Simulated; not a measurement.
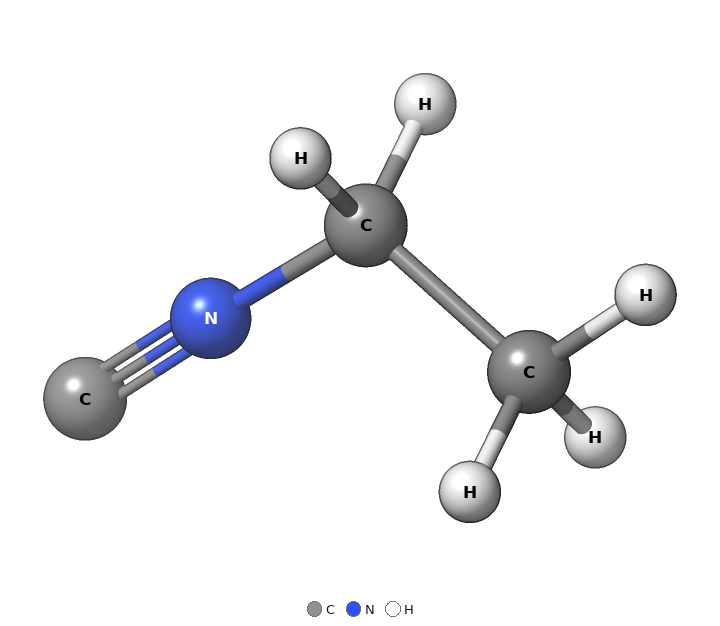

The structure as it stands in the input.

Input:

```yaml
crystal:
  periodic: [false, false, false]
  atoms:
    - {symbol: C, position_ang: [1.232029, 0.046060, -2.265994]}
    - {symbol: N, position_ang: [0.859201, 0.253880, -1.182476]}
    - {symbol: C, position_ang: [0.382280, 0.480235, 0.131983]}
    - {symbol: C, position_ang: [-0.724607, -0.489324, 0.504269]}
    - {symbol: H, position_ang: [1.227714, 0.386350, 0.818468]}
    - {symbol: H, position_ang: [0.029221, 1.513127, 0.189571]}
    - {symbol: H, position_ang: [-0.368195, -1.519072, 0.457722]}
    - {symbol: H, position_ang: [-1.572425, -0.386908, -0.174178]}
    - {symbol: H, position_ang: [-1.065208, -0.284349, 1.520615]}
basis:
  gaussian: {orbitals: def2-SVP}
hamiltonian: {xc: {name: r2SCAN}, dispersion: rvv10}
md: {timestep: 1 fs, n_steps: 20, ensemble: nvt_langevin, temperature: 700, initial_velocities: maxwell_boltzmann, friction: 0.01, seed: 609}
```

It was started with:

```sh
dft run in.yaml --threads 4 --pin off --events-out ev --progress --plain --max-ram 10444MiB
```

Output (its end):

```
mean field -4673.02913649 eV, -171.7306532731 hartree, gradient 1.5e-5 eV, S^2 0.000000; 1 other end points of the search recorded, 0 dependent functions left out
the calculation of the forces begins
reference -4673.02914498 eV, -171.7306535850 hartree; 15, 15 occupied and 66, 66 virtual orbitals, 936 factors
md step    20: t =    20.00 fs  T =   311.3 K  F+E_penalty+E_count = -4673.02913649 eV  E_kin = 0.362154 eV  (28 SCF iters)
Total energy: -4673.02914498 eV, -171.7306535850 hartree
Atom 0 at     1.276913     0.025959    -2.308986 Å, force     0.010266     0.045302     0.079368 eV/Å
Atom 1 at     0.929822     0.214358    -1.198499 Å, force    -0.327031    -0.492232    -0.041339 eV/Å
Atom 2 at     0.464085     0.399767     0.163936 Å, force    -2.121847     2.029767    -3.203770 eV/Å
Atom 3 at    -0.765091    -0.470224     0.461155 Å, force    -0.787734    -1.124321     1.071590 eV/Å
Atom 4 at     1.367156     0.234609     0.700810 Å, force     0.594132    -0.052869     1.605365 eV/Å
Atom 5 at     0.128908     1.525675     0.076235 Å, force     0.757583    -1.748152     1.132392 eV/Å
Atom 6 at    -0.627375    -1.576545     0.269172 Å, force     0.291381     0.958185     0.099785 eV/Å
Atom 7 at    -1.744186    -0.225113    -0.024496 Å, force     0.985197     0.384120    -0.407693 eV/Å
Atom 8 at    -1.069498    -0.389600     1.536568 Å, force     0.598052     0.000199    -0.335698 eV/Å
Dipole moment:    -0.330558     0.081051     0.797445 e Å
```

The calculation finished and met its thresholds.

Run time: the run behind this (9 atoms in its input) took 40 s (wall time) on 4 threads of Arm Neoverse V1. The host was shared, and the program was a development build.
